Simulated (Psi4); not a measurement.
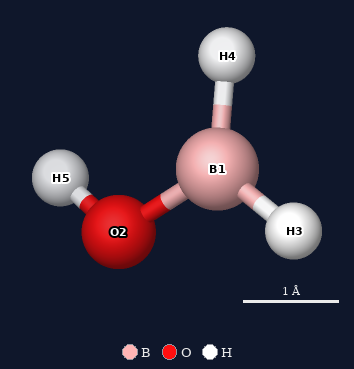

The structure as given in the input (ball-and-stick view, seen at a tilt; atoms are numbered from 1 in the order of the input). Bond lengths as drawn: B–H 1.20 Å, B–O 1.35 Å and H–O 0.96 Å.

Run report: BH$_{3}$O, property calculation

System: BH$_{3}$O, SMILES BO.
Method: PBE0/cc-pCVQZ, RKS (Psi4 1.11).

The geometry comes from this level: PBE0-D4/def2-TZVP.

Input file (job.in):
```
memory 1600 mb

molecule system {
  0 1
  B     -0.42821194    -0.66669538     0.14116254
  O      0.78140175     1.51518241     0.65365627
  H     -1.55014234    -1.63555796     1.84777420
  H     -0.36018180    -1.56639398    -1.94282743
  H      1.65162063     2.21438107    -0.77800025
  units au
  symmetry c1
}

set {
  basis cc-pCVQZ
  puream true
  scf_type df
  dft_radial_points 99
  dft_spherical_points 590
}

energy_value, wavefunction = energy('pbe0', return_wfn=True)
oeprop(wavefunction, 'DIPOLE', 'QUADRUPOLE', 'MULLIKEN_CHARGES', 'LOWDIN_CHARGES', title='PBE0')
print_variables()
```

Command:
```bash
psi4 job.in job.out -n 1
```

What the program printed:
```
Psi4 1.11 release

   => Loading Basis Set <=

    Name: CC-PCVQZ
    Role: ORBITAL
    Keyword: BASIS

         ---------------------------------------------------------
                                   SCF
                              RKS Reference
                        1 Threads,   1525 MiB Core
         ---------------------------------------------------------

  ==> Geometry <==

    Molecular point group: c1
    Full point group: C1

    Geometry (in Bohr), charge = 0, multiplicity = 1:

       Center              X                  Y                   Z               Mass
    ------------   -----------------  -----------------  -----------------  -----------------
         B           -0.678760987343    -1.196208603584    -0.229475051649    11.009305360000
         O            0.530852702657     0.985669186416     0.283018678351    15.994914619570
         H           -1.800691387343    -2.165071183584     1.477136608351     1.007825032230
         H           -0.610730847343    -2.095907203584    -2.313465021649     1.007825032230
         H            1.401071582657     1.684867846416    -1.148637841649     1.007825032230

  Running in c1 symmetry.

  Rotational constants: A =      5.75292  B =      1.02334  C =      0.86880 [cm^-1]
  Rotational constants: A = 172468.14010  B =  30678.93988  C =  26045.85662 [MHz]
  Nuclear repulsion =   30.404687933932063

  Charge       = 0
  Multiplicity = 1
  Electrons    = 16
  Nalpha       = 8
  Nbeta        = 8

  ==> Algorithm <==

  SCF Algorithm Type is DF.
  DIIS enabled.
  MOM disabled.
  Fractional occupation disabled.
  Guess Type is SAD.
  Energy threshold   = 1.00e-06
  Density threshold  = 1.00e-06
  Integral threshold = 1.00e-12

  ==> Primary Basis <==

  Basis Set: CC-PCVQZ
    Blend: CC-PCVQZ
    Number of shells: 78
    Number of basis functions: 258
    Number of Cartesian functions: 313
    Spherical Harmonics?: true
    Max angular momentum: 4

  ==> DFT Potential <==

   => LibXC <=

    Version 7.1.2

   => Composite Functional: PBE0 <=

    PBE0 Hyb-GGA Exchange-Correlation Functional

    Deriv               =              1
    GGA                 =           TRUE
    Meta                =          FALSE

    Exchange Hybrid     =           TRUE
    MP2 Hybrid          =          FALSE

   => Exchange Functionals <=

    0.7500   Perdew, Burke & Ernzerhof

   => Exact (HF) Exchange <=

    0.2500               HF

   => Correlation Functionals <=

    1.0000   Perdew, Burke & Ernzerhof

   => LibXC Density Thresholds  <==

    XC_HYB_GGA_XC_PBEH:  1.00E-15

   => Molecular Quadrature <=

    Radial Scheme          =       TREUTLER
    Pruning Scheme         =           NONE
    Nuclear Scheme         =       TREUTLER

    Blocking Scheme        =         OCTREE
    BS radius alpha        =              1
    Pruning alpha          =              1
    Radial Points          =             99
    Spherical Points       =            590
    Total Points           =         282089
    Total Blocks           =           2087
    Max Points             =            256
    Max Functions          =            244
    Weights Tolerance      =       1.00E-15

   => Loading Basis Set <=

    Name: (CC-PCVQZ AUX)
    Role: JKFIT
    Keyword: DF_BASIS_SCF

  ==> Integral Setup <==

  DFHelper Memory: AOs need 0.113 GiB; user supplied 0.113 GiB.
  SCF_SUBTYPE=INCORE selected. In-core MEM_DF algorithm will be used.
  Using in-core AOs.

  ==> MemDFJK: Density-Fitted J/K Matrices <==

    J tasked:                   Yes
    K tasked:                   Yes
    wK tasked:                   No
    Memory [MiB]:               115
    Algorithm:                 Core
    Schwarz Cutoff:           1E-12
    Mask sparsity (%):       3.5364
    Fitting Condition:        1E-10

   => Auxiliary Basis Set <=

  Basis Set: (CC-PCVQZ AUX)
    Blend: DEF2-UNIVERSAL-JKFIT
    Number of shells: 68
    Number of basis functions: 206
    Number of Cartesian functions: 242
    Spherical Harmonics?: true
    Max angular momentum: 4

  Cached 50.0% of DFT collocation blocks in 0.705 [GiB].

  Minimum eigenvalue in the overlap matrix is 1.2494049651E-04.
  Reciprocal condition number of the overlap matrix is 1.7142141565E-05.
    Using symmetric orthogonalization.

  ==> Pre-Iterations <==

  SCF Guess: Superposition of Atomic Densities via on-the-fly atomic UHF (no occupation information).

   -------------------------
    Irrep   Nso     Nmo
   -------------------------
     A        258     258
   -------------------------
    Total     258     258
   -------------------------

  ==> Iterations <==

                           Total Energy        Delta E     RMS |[F,P]|

   @DF-RKS iter SAD:  -101.19597217530092   -1.01196e+02   0.00000e+00
   @DF-RKS iter   1:  -101.68020014406945   -4.84228e-01   2.46098e-03 ADIIS/DIIS
   @DF-RKS iter   2:  -101.50161937772488    1.78581e-01   3.65687e-03 ADIIS/DIIS
   @DF-RKS iter   3:  -101.82776906174318   -3.26150e-01   4.41763e-04 ADIIS/DIIS
   @DF-RKS iter   4:  -101.83352528906947   -5.75623e-03   8.26275e-05 DIIS
   @DF-RKS iter   5:  -101.83374317454545   -2.17885e-04   1.07366e-05 DIIS
   @DF-RKS iter   6:  -101.83374649782226   -3.32328e-06   1.19340e-06 DIIS
   @DF-RKS iter   7:  -101.83374653562589   -3.78036e-08   2.32648e-07 DIIS
  Energy and wave function converged.

  ==> Post-Iterations <==

   Electrons on quadrature grid:
      Ntotal   =   16.0000000666 ; deviation = 6.656e-08

    Orbital Energies [Eh]
    ---------------------

    Doubly Occupied:

       1A    -19.238627     2A     -6.801662     3A     -1.070701
       4A     -0.595403     5A     -0.478399     6A     -0.419405
       7A     -0.394157     8A     -0.326085

    Virtual:

       9A     -0.015709    10A      0.028332    11A      0.101418
      12A      0.113192    13A      0.130359    14A      0.154866
      15A      0.157380    16A      0.179286    17A      0.265644
      18A      0.273251    19A      0.331803    20A      0.345873
      21A      0.377935    22A      0.383402    23A      0.416083
      24A      0.456546    25A      0.494326    26A      0.542017
      27A      0.573264    28A      0.577950    29A      0.617479
      30A      0.650282    31A      0.707589    32A      0.717829
      33A      0.738649    34A      0.803281    35A      0.829330
      36A      0.844610    37A      0.941655    38A      0.961640
      39A      0.993014    40A      1.029341    41A      1.050176
      42A      1.057222    43A      1.104617    44A      1.167054
      45A      1.187465    46A      1.235270    47A      1.241065
      48A      1.274692    49A      1.283443    50A      1.337878
      51A      1.392856    52A      1.488231    53A      1.494066
      54A      1.517718    55A      1.596635    56A      1.641692
      57A      1.646366    58A      1.686022    59A      1.757637
      60A      1.828966    61A      2.039886    62A      2.051911
      63A      2.081920    64A      2.158212    65A      2.176157
      66A      2.294711    67A      2.315650    68A      2.350663
      69A      2.472529    70A      2.474595    71A      2.502056
      72A      2.522847    73A      2.530140    74A      2.576818
      75A      2.581576    76A      2.633707    77A      2.695430
      78A      2.713067    79A      2.736384    80A      2.816346
      81A      2.901168    82A      2.936774    83A      2.949007
      84A      3.032080    85A      3.109595    86A      3.124752
      87A      3.191984    88A      3.235889    89A      3.294200
      90A      3.298876    91A      3.314063    92A      3.382809
      93A      3.432655    94A      3.548168    95A      3.555960
      96A      3.587330    97A      3.594441    98A      3.625066
      99A      3.679985   100A      3.718149   101A      3.733943
     102A      3.786170   103A      3.854409   104A      3.873012
     105A      3.879753   106A      3.993620   107A      4.013380
     108A      4.150329   109A      4.265099   110A      4.322878
     111A      4.388695   112A      4.431805   113A      4.506137
     114A      4.568829   115A      4.615665   116A      4.671527
     117A      4.692273   118A      4.797831   119A      4.801897
     120A      4.962646   121A      5.156894   122A      5.269275
     123A      5.397659   124A      5.402652   125A      5.635588
     126A      5.769328   127A      5.892660   128A      5.990523
     129A      6.034340   130A      6.106043   131A      6.165733
     132A      6.182955   133A      6.558851   134A      6.681222
     135A      6.725195   136A      6.824903   137A      6.874128
     138A      7.080699   139A      7.131229   140A      7.172696
     141A      7.174444   142A      7.221043   143A      7.222225
     144A      7.332956   145A      7.496000   146A      7.517211
     147A      7.553049   148A      7.730861   149A      7.776990
     150A      7.837477   151A      7.867879   152A      7.888171
     153A      7.947609   154A      8.001841   155A      8.112704
     156A      8.196166   157A      8.242258   158A      8.296235
     159A      8.374979   160A      8.476794   161A      8.478654
     162A      8.551230   163A      8.654035   164A      8.702815
     165A      8.719623   166A      8.799676   167A      8.857710
     168A      9.001620   169A      9.085340   170A      9.168754
     171A      9.169528   172A      9.306269   173A      9.377621
     174A      9.469079   175A      9.564635   176A      9.643847
     177A      9.708769   178A      9.724729   179A     10.183226
     180A     10.322272   181A     10.461417   182A     10.691047
     183A     10.911908   184A     10.975590   185A     11.068577
     186A     11.366946   187A     11.465800   188A     11.490246
     189A     11.672243   190A     11.718351   191A     11.851205
     192A     11.999928   193A     12.214173   194A     12.263600
     195A     12.583240   196A     12.871050   197A     13.552975
     198A     13.856499   199A     13.868812   200A     14.130988
     201A     14.314337   202A     15.992616   203A     17.829622
     204A     19.246261   205A     19.251342   206A     19.998562
     207A     20.252414   208A     20.407774   209A     24.932294
     210A     32.561810   211A     33.270676   212A     34.307498
     213A     43.957999   214A     45.165941   215A     45.182055
     216A     46.261550   217A     46.469602   218A     46.583860
     219A     47.050239   220A     47.495644   221A     63.286852
     222A     74.968982   223A     74.971162   224A     74.973048
     225A     74.973319   226A     74.975145   227A     75.001947
     228A     75.013363   229A     82.739638   230A     84.976025
     231A     84.981482   232A     85.458515   233A     85.464273
     234A     85.506412   235A    102.147171   236A    102.154236
     237A    102.170618   238A    102.171700   239A    102.190654
     240A    102.234855   241A    102.287047   242A    115.191808
     243A    115.750411   244A    116.512788   245A    150.607833
     246A    151.606493   247A    151.622967   248A    196.757591
     249A    196.860077   250A    196.934623   251A    197.172688
     252A    197.415368   253A    214.731779   254A    347.335439
     255A    392.631388   256A    393.079762   257A    393.690610
     258A    891.863288

    Final Occupation by Irrep:
              A
    DOCC [     8 ]
    NA   [     8 ]
    NB   [     8 ]

  @DF-RKS Final Energy:  -101.83374653562589

   => Energetics <=

    Nuclear Repulsion Energy =             30.4046879339320633
    One-Electron Energy =                -198.4315239183339372
    Two-Electron Energy =                  76.5532904368484566
    DFT Exchange-Correlation Energy =     -10.3602009880724584
    Empirical Dispersion Energy =           0.0000000000000000
    VV10 Nonlocal Energy =                  0.0000000000000000
    Total Energy =                       -101.8337465356258917

Computation Completed

Properties will be evaluated at   0.000000,   0.000000,   0.000000 [a0]

Properties computed using the SCF density matrix

 Multipole Moments:

 ------------------------------------------------------------------------------------
     Multipole            Electronic (a.u.)      Nuclear  (a.u.)        Total (a.u.)
 ------------------------------------------------------------------------------------

 L = 1.  Multiply by 2.5417464519 to convert [e a0] to [Debye]
 Dipole X            :          0.4344552           -0.1573340            0.2771212
 Dipole Y            :          0.8695590           -0.6718001            0.1977590
 Dipole Z            :          0.3605244           -0.8681921           -0.5076677
 Magnitude           :                                                    0.6112538

 ------------------------------------------------------------------------------------

	total time  =         18 seconds =       0.30 minutes

Properties will be evaluated at   0.000000,   0.000000,   0.000000 [a0]

Properties computed using the PBE0 density matrix

 Multipole Moments:

 ------------------------------------------------------------------------------------
     Multipole            Electronic (a.u.)      Nuclear  (a.u.)        Total (a.u.)
 ------------------------------------------------------------------------------------

 L = 1.  Multiply by 2.5417464519 to convert [e a0] to [Debye]
 Dipole X            :          0.4344552           -0.1573340            0.2771212
 Dipole Y            :          0.8695590           -0.6718001            0.1977590
 Dipole Z            :          0.3605244           -0.8681921           -0.5076677
 Magnitude           :                                                    0.6112538

 L = 2.  Multiply by 1.3450342976 to convert [e a0^2] to [Debye ang]
 Quadrupole XX       :        -19.3195670           10.1365023           -9.1830646
 Quadrupole XY       :        -15.5966878           15.7849406            0.1882528
 Quadrupole XZ       :          0.2297798           -0.8755631           -0.6457833
 Quadrupole YY       :        -36.6663815           26.8460650           -9.8203165
 Quadrupole YZ       :         -4.6120417            3.3196016           -1.2924401
 Quadrupole ZZ       :        -19.7905449            9.7575124          -10.0330325
 Traceless XX        :          5.9392642           -5.4435242            0.4957399
 Traceless YY        :        -11.4075504           11.2660384           -0.1415120
 Traceless ZZ        :          5.4682862           -5.8225142           -0.3542279

 ------------------------------------------------------------------------------------
  Mulliken Charges: (a.u.)
   Center  Symbol    Alpha    Beta     Spin     Total
       1     B     2.38519  2.38519  0.00000  0.22962
       2     O     4.16217  4.16217  0.00000 -0.32433
       3     H     0.53002  0.53002  0.00000 -0.06004
       4     H     0.54356  0.54356  0.00000 -0.08713
       5     H     0.37906  0.37906  0.00000  0.24188

   Total alpha =  8.00000, Total beta =  8.00000, Total charge =  0.00000

  Lowdin Charges: (a.u.)
   Center  Symbol    Alpha    Beta     Spin     Total
       1     B     2.72031  2.72031  0.00000 -0.44063
       2     O     3.51186  3.51186  0.00000  0.97628
       3     H     0.54220  0.54220  0.00000 -0.08439
       4     H     0.54462  0.54462  0.00000 -0.08923
       5     H     0.68101  0.68101  0.00000 -0.36203

  Total alpha =  8.00000, Total beta =  8.00000, Total charge =  0.00000

  Variable Map:
  ----------------------------------------------------------------------------
  "CURRENT ENERGY"              =>    -101.833746535626
  "CURRENT REFERENCE ENERGY"    =>    -101.833746535626
  "DD SOLVATION ENERGY"         =>       0.000000000000
  "DFT FUNCTIONAL TOTAL ENERGY" =>    -101.833746535626
  "DFT TOTAL ENERGY"            =>    -101.833746535626
  "DFT VV10 ENERGY"             =>       0.000000000000
  "DFT XC ENERGY"               =>     -10.360200988072
  "GRID ELECTRONS ALPHA"        =>       8.000000033282
  "GRID ELECTRONS BETA"         =>       8.000000033282
  "GRID ELECTRONS TOTAL"        =>      16.000000066564
  "NUCLEAR REPULSION ENERGY"    =>      30.404687933932
  "ONE-ELECTRON ENERGY"         =>    -198.431523918334
  "PCM POLARIZATION ENERGY"     =>       0.000000000000
  "PE ENERGY"                   =>       0.000000000000
  "SCF ITERATION ENERGY"        =>    -101.833746535626
  "SCF ITERATIONS"              =>       7.000000000000
  "SCF TOTAL ENERGY"            =>    -101.833746535626
  "TWO-ELECTRON ENERGY"         =>      76.553290436848
  "XC GRID RADIAL POINTS"       =>      99.000000000000
  "XC GRID SPHERICAL POINTS"    =>     590.000000000000
  "XC GRID TOTAL POINTS"        =>  282089.000000000000

  Array Variable Map:
  ----------------------------------------------------------------------------
  "CURRENT DIPOLE"              =>       0.277121223565 ... -0.507667667533 1 by 3
  "PBE0 DIPOLE"                 =>       0.277121223565 ... -0.507667667533 1 by 3
  "PBE0 QUADRUPOLE"             =>      -9.183064628003 ... -10.033032493191 1 by 6
  "SCF DIPOLE"                  =>       0.277121223565 ... -0.507667667533 1 by 3
  "SCF TOTAL ENERGIES"          =>    -101.195972175301 ... -101.833746535626 1 by 8

    Psi4 run time: 0:00:18.28
```

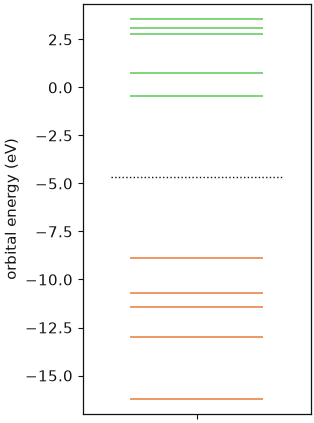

Orbital energies near the frontier; the dotted line parts filled from empty levels, and levels within 0.02 eV of each other stand side by side. Highest filled −8.87 eV, lowest empty −0.43 eV, 8.44 eV apart.

Key numbers:

```tsv
quantity	value
outcome	converged
total energy	−101.833747 hartree
basis functions	258
HOMO	−8.87 eV
LUMO	−0.43 eV
dipole moment	1.55 D
hardware	1 thread of Intel Xeon (Sapphire Rapids), 16 GiB of memory available, shared host
wall time	20 s
peak memory	1.1 GiB
```
